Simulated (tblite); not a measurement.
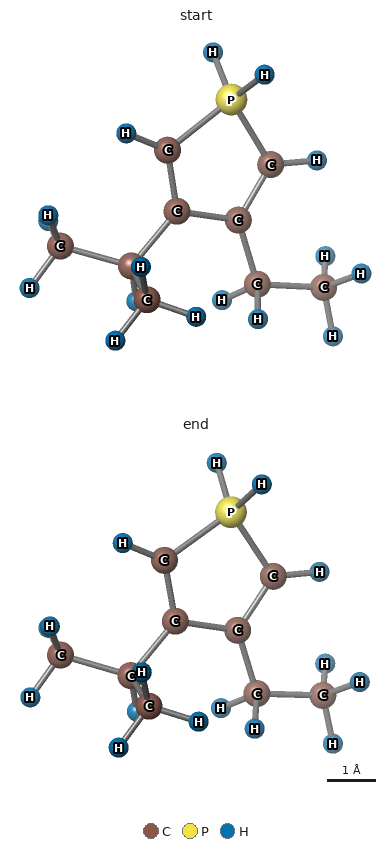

The structure of C$_{9}$H$_{16}$P (charge +1) before (top) and after (bottom) a relaxation, at one scale.

A ball-and-stick model, seen at a tilt.

Theory: GFN2-xTB geometry optimisation, gas phase in tblite. 

> What changed between the two?

The largest move after the best rigid fit is that of an H atom, 0.12 Å. By element the largest moves are H 0.12 Å, C 0.08 Å, P 0.08 Å. Near-neighbour distances that change, for instance: H–P 1.417 → 1.376 Å, C–H 1.110 → 1.087 Å, C–C 1.540 → 1.523 Å, C–C 1.509 → 1.493 Å. Among the angles between lasting bonds that change: H–P–H 113.5° → 105.7°, C–C–P 113.2° → 109.0°, C–P–C 90.1° → 93.9°. Over 52 geometry steps the energy falls by 0.194 eV. The run took 0.47 s on 1 thread of Arm Neoverse V2, with other jobs on the host.
